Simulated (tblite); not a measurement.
C5H11FO2Si2: geometry relaxation (part 1 of 4)

C5H11FO2Si2, computed with GFN2-xTB geometry optimisation, gas phase (tblite 0.8.0).

It belongs to a series of runs on one base structure; here: H on C replaced by cBu.

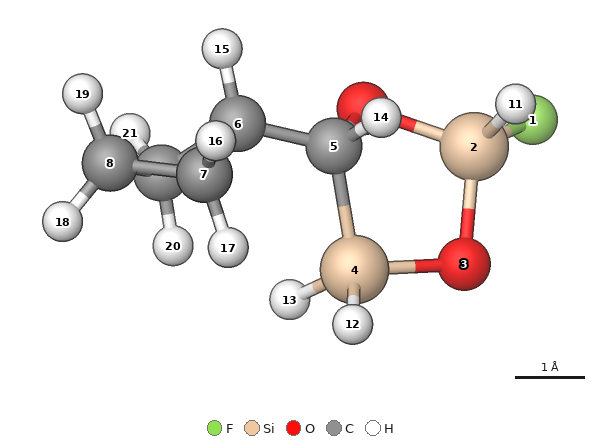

**Figure 1.** The starting structure (ball-and-stick view, seen at a tilt; atoms are numbered from 1 in the order of the input). Bond lengths as drawn: C–C 1.48 to 1.53 Å, C–H 1.09 to 1.12 Å, C–O 1.41 Å, C–Si 1.87 Å, F–Si 1.68 Å, H–Si 1.43 to 1.49 Å and O–Si 1.71 to 1.73 Å.

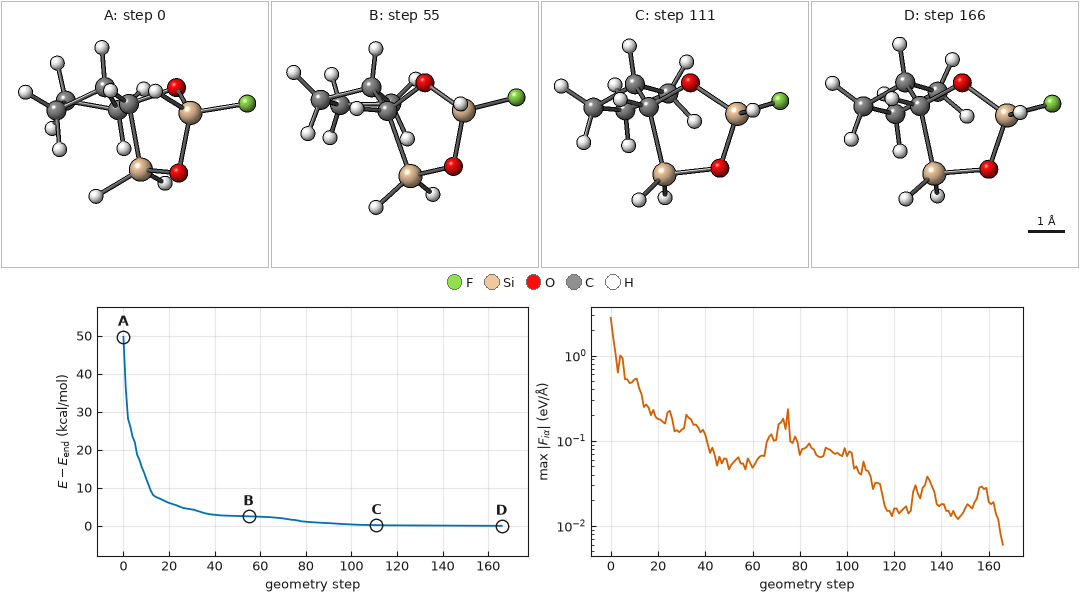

**Figure 2.** Frames of the relaxation (ball-and-stick view, seen at a tilt) above the curves, on which the letters mark them (steps are counted from 0).

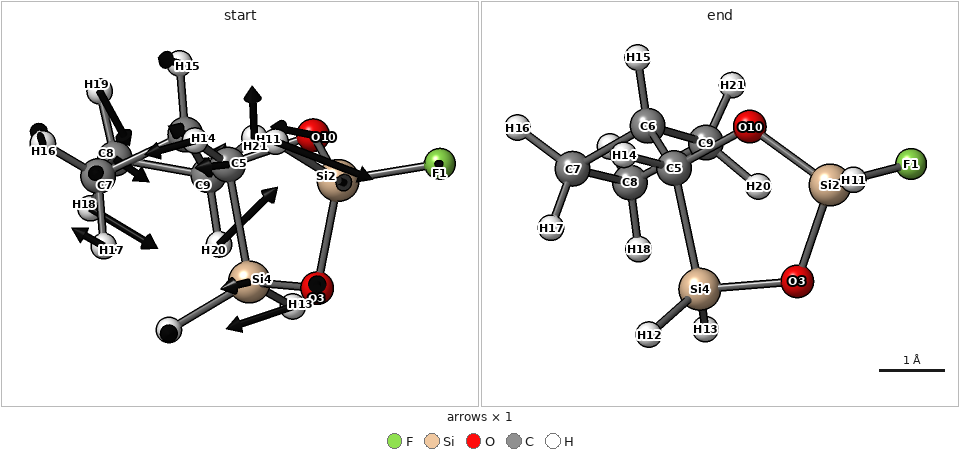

**Figure 3.** Before (left) and after (right) the relaxation, at one scale (ball-and-stick view, seen at a tilt). The black arrows give the displacements, at true length. The energy falls by 49.7 kcal/mol in 166 geometry steps. Largest force component: 2.8 eV/Å at the start, 0.006 eV/Å at the end. F1 moves most after the best rigid fit: 1.83 Å. By element the largest moves are F 1.83 Å, H 1.64 Å, O 0.95 Å, C 0.67 Å, Si 0.53 Å. Distances before and after: Si2–O10 1.710 → 1.609 Å, O3–Si4 1.731 → 1.631 Å, F1–Si2 1.681 → 1.598 Å, Si4–C5 1.865 → 1.936 Å. Among the angles that change: Si2–O10–C5 99.3° → 118.5°, Si2–O3–Si4 99.6° → 116.2°, O10–Si2–H11 104.3° → 114.9°. (Atoms are counted from 1 in the order of the input.)

The input that produced these results follows, with the program's output.

**Input**
```
{"job": {"kind": "relax", "xc": "GFN2-xTB", "basis": "xTB"}, "charge": 0, "multiplicity": 1}
F      4.201800     1.734600     0.824500
Si     2.842300     0.773300     1.057800
O      3.047300    -0.798200     0.364200
Si     1.438300    -1.072800    -0.212200
C      0.536100     0.330300     0.622000
C     -0.837700     0.555400     0.120200
C     -1.729500    -0.659300     0.324800
C     -2.492100    -0.103500    -0.867500
C     -1.121400     0.366600    -1.348700
O      1.431000     1.376200     0.303200
H      2.472600     0.672100     2.502600
H      0.914500    -2.376800     0.257700
H      1.363900    -0.899300    -1.633400
H      0.551200     0.273300     1.720000
H     -1.345300     1.470900     0.513000
H     -2.272300    -0.720700     1.281200
H     -1.153000    -1.580000     0.041900
H     -2.911100    -0.867300    -1.556200
H     -3.177400     0.707400    -0.551500
H     -0.612600    -0.474600    -1.825300
H     -1.155600     1.309400    -1.938900
```

The first line tells a small driver script what to run in tblite; the rest is the geometry in Å.

Run as:
```bash
OMP_NUM_THREADS=1 python <driver script> task.json out
```

**Output**
```
step      E/eV     max force
  0    -891.70379    3.227
  1    -892.27324    2.139
  2    -892.63683    1.347
  3    -892.72524    0.701
  4    -892.84263    1.059
  5    -892.90654    0.990
  6    -893.04856    0.561
  7    -893.10335    0.578
  8    -893.18723    0.574
  9    -893.24922    0.638
 10    -893.32273    0.536
 11    -893.39201    0.586
 12    -893.45869    0.533
 13    -893.50735    0.399
 14    -893.52818    0.299
 15    -893.53953    0.299
 16    -893.55074    0.278
 17    -893.56272    0.245
 18    -893.57573    0.234
 19    -893.58802    0.220
 20    -893.59885    0.203
 21    -893.60798    0.231
 22    -893.61597    0.227
 23    -893.62414    0.205
 24    -893.63395    0.233
 25    -893.64503    0.243
 26    -893.65453    0.194
 27    -893.66054    0.147
 28    -893.66454    0.151
 29    -893.66804    0.144
 30    -893.67213    0.172
 31    -893.67781    0.190
 32    -893.68716    0.228
 33    -893.69498    0.224
 34    -893.70371    0.218
 35    -893.71161    0.176
 36    -893.71861    0.169
 37    -893.72414    0.167
 38    -893.72861    0.150
 39    -893.73206    0.139
 40    -893.73476    0.190
 41    -893.73757    0.106
 42    -893.74105    0.088
 43    -893.74244    0.091
 44    -893.74354    0.080
 45    -893.74433    0.058
 46    -893.74517    0.071
 47    -893.74593    0.057
 48    -893.74661    0.082
 49    -893.74722    0.076
 50    -893.74785    0.055
 51    -893.74848    0.054
 52    -893.74914    0.068
 53    -893.74992    0.085
 54    -893.75096    0.089
 55    -893.75224    0.065
 56    -893.75343    0.064
 57    -893.75432    0.061
 58    -893.75516    0.069
 59    -893.75603    0.069
 60    -893.75702    0.064
 61    -893.75798    0.071
 62    -893.75890    0.071
 63    -893.75993    0.072
 64    -893.76139    0.080
 65    -893.76338    0.101
 66    -893.76576    0.132
 67    -893.76796    0.145
 68    -893.77006    0.131
 69    -893.77265    0.122
 70    -893.77568    0.112
 71    -893.77967    0.160
 72    -893.78412    0.182
 73    -893.78859    0.213
 74    -893.79221    0.156
 75    -893.79267    0.283
 76    -893.79834    0.115
 77    -893.80154    0.110
 78    -893.80933    0.156
 79    -893.81180    0.114
 80    -893.81463    0.081
 81    -893.81637    0.087
 82    -893.81806    0.089
 83    -893.81939    0.095
 84    -893.82067    0.104
 85    -893.82213    0.099
 86    -893.82448    0.094
 87    -893.82619    0.075
 88    -893.82782    0.069
 89    -893.82871    0.065
 90    -893.82971    0.069
 91    -893.83118    0.089
 92    -893.83314    0.094
 93    -893.83504    0.100
 94    -893.83672    0.086
 95    -893.83817    0.096
 96    -893.83971    0.086
 97    -893.84109    0.069
 98    -893.84228    0.072
 99    -893.84337    0.082
100    -893.84473    0.081
101    -893.84629    0.080
102    -893.84785    0.081
103    -893.84880    0.052
104    -893.84937    0.054
105    -893.84998    0.057
106    -893.85071    0.057
107    -893.85147    0.078
108    -893.85221    0.056
109    -893.85287    0.052
110    -893.85340    0.040
111    -893.85375    0.031
112    -893.85404    0.039
113    -893.85434    0.033
114    -893.85465    0.032
115    -893.85493    0.028
116    -893.85511    0.020
117    -893.85520    0.018
118    -893.85526    0.018
119    -893.85531    0.014
120    -893.85537    0.016
121    -893.85544    0.018
122    -893.85552    0.018
123    -893.85561    0.016
124    -893.85569    0.017
125    -893.85575    0.018
126    -893.85580    0.016
127    -893.85587    0.019
128    -893.85597    0.028
129    -893.85612    0.038
130    -893.85629    0.037
131    -893.85646    0.031
132    -893.85664    0.035
133    -893.85686    0.032
134    -893.85713    0.044
135    -893.85743    0.040
136    -893.85768    0.037
137    -893.85786    0.033
138    -893.85797    0.022
139    -893.85806    0.019
140    -893.85814    0.019
141    -893.85822    0.019
142    -893.85830    0.020
143    -893.85838    0.020
144    -893.85846    0.015
145    -893.85852    0.017
146    -893.85858    0.014
147    -893.85864    0.016
148    -893.85870    0.016
149    -893.85877    0.015
150    -893.85885    0.018
151    -893.85894    0.019
152    -893.85904    0.020
153    -893.85915    0.023
154    -893.85929    0.027
155    -893.85949    0.027
156    -893.85973    0.029
157    -893.85999    0.031
158    -893.86018    0.031
159    -893.86031    0.029
160    -893.86040    0.024
161    -893.86050    0.021
162    -893.86058    0.022
163    -893.86064    0.016
164    -893.86067    0.014
165    -893.86070    0.011
166    -893.86072    0.008
```

**Trajectory as extended XYZ (Å, eV, eV/Å), 39 of the 167 frames kept, from step=0 to step=166**
```
21
Properties=species:S:1:pos:R:3:forces:R:3 step=0 energy=-891.70379
F     4.2018    1.7346    0.8245   -1.9010  -1.3580   0.1400
Si    2.8423    0.7733    1.0578    0.8700   0.6640  -0.8820
O     3.0473   -0.7982    0.3642   -2.3730   2.1560   0.3690
Si    1.4383   -1.0728   -0.2122    1.4240  -1.8370   0.5630
C     0.5361    0.3303    0.6220   -0.0560   0.0930   0.3120
C    -0.8377    0.5554    0.1202    0.4240  -0.0770   0.7770
C    -1.7295   -0.6593    0.3248   -0.6330  -0.2210   0.8930
C    -2.4921   -0.1035   -0.8675   -0.5620  -1.4770  -1.1310
C    -1.1214    0.3666   -1.3487   -1.1620   2.1260  -0.9900
O     1.4310    1.3762    0.3032    2.7770   0.1970   1.1550
H     2.4726    0.6721    2.5026    0.6890   0.1140  -0.7960
H     0.9145   -2.3768    0.2577    0.5440   0.2400  -0.0260
H     1.3639   -0.8993   -1.6334    0.4600   0.0150  -0.3860
H     0.5512    0.2733    1.7200   -0.6090  -0.3960  -0.0400
H    -1.3453    1.4709    0.5130    0.6290  -0.5150  -0.2700
H    -2.2723   -0.7207    1.2812    0.3040  -0.3760  -0.3110
H    -1.1530   -1.5800    0.0419   -0.9400   0.7500   0.6070
H    -2.9111   -0.8673   -1.5562   -0.5070   0.6450   0.5450
H    -3.1774    0.7074   -0.5515    0.2990  -0.6670  -0.5710
H    -0.6126   -0.4746   -1.8253   -0.1050   0.6870   0.0740
H    -1.1556    1.3094   -1.9389    0.4290  -0.7640  -0.0330
21
Properties=species:S:1:pos:R:3:forces:R:3 step=4 energy=-892.84263
F     4.1438    1.6830    0.8069    0.0440  -0.0610  -0.2070
Si    2.8594    0.7956    1.0742    0.2590   0.4670  -0.6680
O     2.9387   -0.6886    0.3898    0.1870  -0.2650   0.0050
Si    1.4825   -1.1391   -0.2080   -0.0750  -0.0180   0.1860
C     0.5776    0.3280    0.6097   -0.3670  -0.0030   0.0070
C    -0.8157    0.5501    0.1179   -0.2000   0.1450   0.0370
C    -1.7629   -0.6397    0.3401    0.0700  -0.0720   0.1440
C    -2.5091   -0.1493   -0.8942   -0.1200  -0.1070  -0.2610
C    -1.1756    0.4237   -1.3601   -0.1000   0.4100  -0.2370
O     1.5252    1.3942    0.3821   -0.2010   0.0530   0.3470
H     2.5554    0.6786    2.4471    0.3280  -0.0760   1.0040
H     0.9630   -2.4019    0.2767    0.3550  -0.1630   0.1410
H     1.4190   -0.9126   -1.6355    0.3550  -0.1540  -0.1930
H     0.5033    0.2326    1.7118   -0.1000  -0.3050  -0.3300
H    -1.2948    1.4525    0.5121    0.3120   0.0720   0.0960
H    -2.2752   -0.7513    1.2909   -0.1040   0.1080   0.0020
H    -1.2206   -1.5509    0.0960   -0.1580  -0.1230   0.1810
H    -2.9864   -0.8685   -1.5537   -0.1450  -0.0330   0.1130
H    -3.1762    0.6485   -0.6061   -0.4360   0.0890  -0.1340
H    -0.6264   -0.3837   -1.8178    0.2370   0.0230  -0.2500
H    -1.1339    1.3157   -1.9803   -0.1410   0.0150   0.0170
21
Properties=species:S:1:pos:R:3:forces:R:3 step=9 energy=-893.24922
F     4.1731    1.6695    0.6872   -0.1310   0.0440  -0.1620
Si    2.8816    0.8477    1.1012   -0.2700  -0.3370   0.4690
O     2.9278   -0.6558    0.4276    0.1820   0.1820   0.1780
Si    1.5075   -1.1696   -0.1950    0.1140   0.2380  -0.2800
C     0.5314    0.3025    0.5671    0.3250  -0.2560   0.0070
C    -0.8627    0.5735    0.0870    0.2730  -0.0220  -0.0750
C    -1.8192   -0.6136    0.3347   -0.1070   0.2570  -0.1160
C    -2.5642   -0.1581   -0.9376    0.0730   0.1420   0.1340
C    -1.2340    0.4788   -1.4079    0.0040  -0.2350   0.2850
O     1.4661    1.4171    0.5468   -0.0450  -0.3740   0.0510
H     2.8103    0.6784    2.5642    0.2630   0.1200  -0.4870
H     1.1428   -2.4746    0.3457    0.1590   0.1490   0.0050
H     1.6023   -1.0053   -1.6532    0.0500  -0.2110   0.2170
H     0.4224    0.0737    1.6317   -0.1010  -0.1920   0.2060
H    -1.1849    1.5058    0.5584   -0.3440  -0.0620  -0.1980
H    -2.3300   -0.6985    1.2928   -0.2330   0.3680  -0.0980
H    -1.3119   -1.5738    0.1906    0.0140   0.2570  -0.2120
H    -3.0726   -0.9078   -1.5329    0.2710  -0.2070  -0.2210
H    -3.3095    0.6067   -0.7043    0.1780   0.0210   0.0450
H    -0.5824   -0.2601   -1.8879   -0.3060   0.0670   0.0660
H    -1.2029    1.3804   -2.0166   -0.3680   0.0500   0.1870
21
Properties=species:S:1:pos:R:3:forces:R:3 step=13 energy=-893.50735
F     4.1105    1.6519    0.5516   -0.2370   0.1910  -0.0100
Si    2.8835    0.8475    1.1788    0.2110   0.1120  -0.3190
O     2.9638   -0.6219    0.4888    0.1070  -0.3540  -0.0800
Si    1.5960   -1.1656   -0.2101    0.0070  -0.1770   0.1520
C     0.5145    0.2215    0.5679   -0.1060   0.0510   0.2000
C    -0.8710    0.5847    0.0696    0.0250  -0.0800   0.0740
C    -1.8827   -0.5501    0.3205    0.0790   0.0550   0.2500
C    -2.6039   -0.1471   -0.9633    0.1370  -0.1750  -0.0470
C    -1.2826    0.5004   -1.4138    0.0010   0.2950  -0.0530
O     1.4181    1.3380    0.7024   -0.0570   0.0940   0.1190
H     3.0918    0.7092    2.5902    0.0020   0.0530   0.2000
H     1.3436   -2.4649    0.3937   -0.0470  -0.0120   0.0050
H     1.7680   -1.1390   -1.6462   -0.0040   0.0490  -0.1690
H     0.3388   -0.1181    1.6064   -0.0020  -0.0460  -0.0670
H    -1.1852    1.5327    0.5360    0.0620  -0.2650  -0.2040
H    -2.4371   -0.5283    1.2515   -0.1020  -0.0360   0.1180
H    -1.3796   -1.5166    0.2041   -0.1610   0.1490   0.0890
H    -3.0212   -0.9651   -1.5493    0.0700   0.1200  -0.1110
H    -3.3819    0.5961   -0.7666    0.1660  -0.1060  -0.1220
H    -0.6174   -0.1803   -1.9474   -0.2390   0.0070  -0.0170
H    -1.3748    1.4318   -1.9653    0.0900   0.0740  -0.0100
21
Properties=species:S:1:pos:R:3:forces:R:3 step=17 energy=-893.56272
F     4.0698    1.6957    0.5169   -0.1040   0.1790  -0.0920
Si    2.9001    0.8379    1.1680   -0.0260  -0.0970   0.1240
O     2.9861   -0.6505    0.4943   -0.0300   0.1230   0.0120
Si    1.6104   -1.1819   -0.2051   -0.0300   0.0570  -0.0700
C     0.5115    0.2080    0.5841    0.1470  -0.1030  -0.0610
C    -0.8671    0.5731    0.0704    0.0600   0.0370  -0.0210
C    -1.8957   -0.5331    0.3409   -0.0660  -0.0360  -0.1130
C    -2.5905   -0.1544   -0.9677   -0.0600   0.1250  -0.0100
C    -1.2872    0.5244   -1.4136    0.0630  -0.1530   0.0330
O     1.4113    1.3267    0.7506    0.0740  -0.1950   0.0300
H     3.1364    0.7266    2.5960   -0.0260   0.0320  -0.2000
H     1.3644   -2.4746    0.4054   -0.0770  -0.0940   0.0110
H     1.7901   -1.1525   -1.6558   -0.0660   0.0440   0.1330
H     0.3230   -0.1588    1.6057   -0.0060  -0.0150   0.0710
H    -1.1798    1.5158    0.5111    0.0130   0.1810   0.1160
H    -2.4701   -0.5019    1.2640    0.0120   0.0390  -0.0250
H    -1.4107   -1.4982    0.2287   -0.0020  -0.1790   0.1670
H    -2.9947   -0.9603   -1.5735    0.0970  -0.0480  -0.0650
H    -3.3715    0.5787   -0.7968   -0.1320   0.0830  -0.0150
H    -0.6572   -0.1651   -1.9674    0.0620   0.0130  -0.1190
H    -1.3875    1.4614   -1.9568    0.0960   0.0080   0.0930
```

Time and hardware: the GFN2-xTB geometry optimisation behind this (21 atoms in its input) needed 1.9 s (wall time) on one thread of Arm Neoverse V1, with a peak memory of 0.18 GiB. The host was shared, so the time is rough.
